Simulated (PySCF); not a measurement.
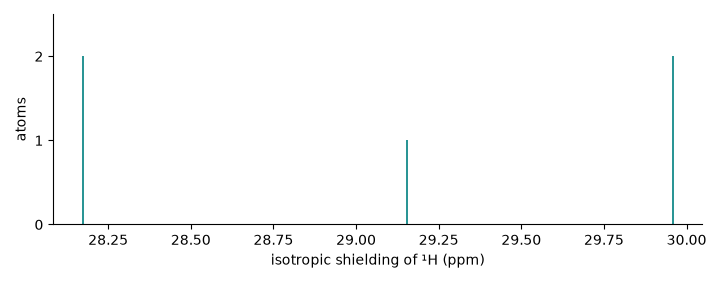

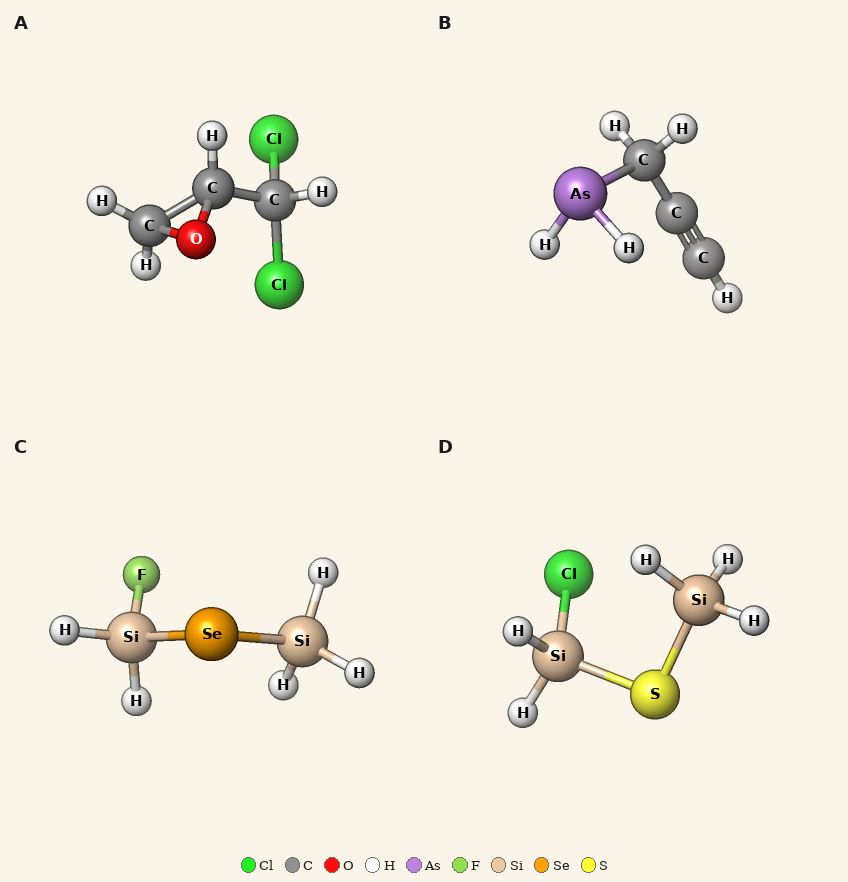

The sticks are computed shieldings of one of the molecules, for one fixed geometry (PBE0-D3(BJ)/def2-SVP) with near-equal lines merged to their mean. Low shielding means a high chemical shift. Method: GIAO HF/pcSseg-2 NMR shielding, non-relativistic, gas phase (PySCF 2.14.0).

Which molecule gives this pattern?

Answer. B, `C#CC[AsH2]`. Its 5 H atoms give lines at 28.17 (2 atoms), 29.15, 29.96 (2 atoms) ppm.

Run times: 4 timed runs behind this (HF/pcSseg-2 NMR shielding; inputs of 9 to 10 atoms) took 11 to 21 s of wall time each, on one thread (processor not recorded).
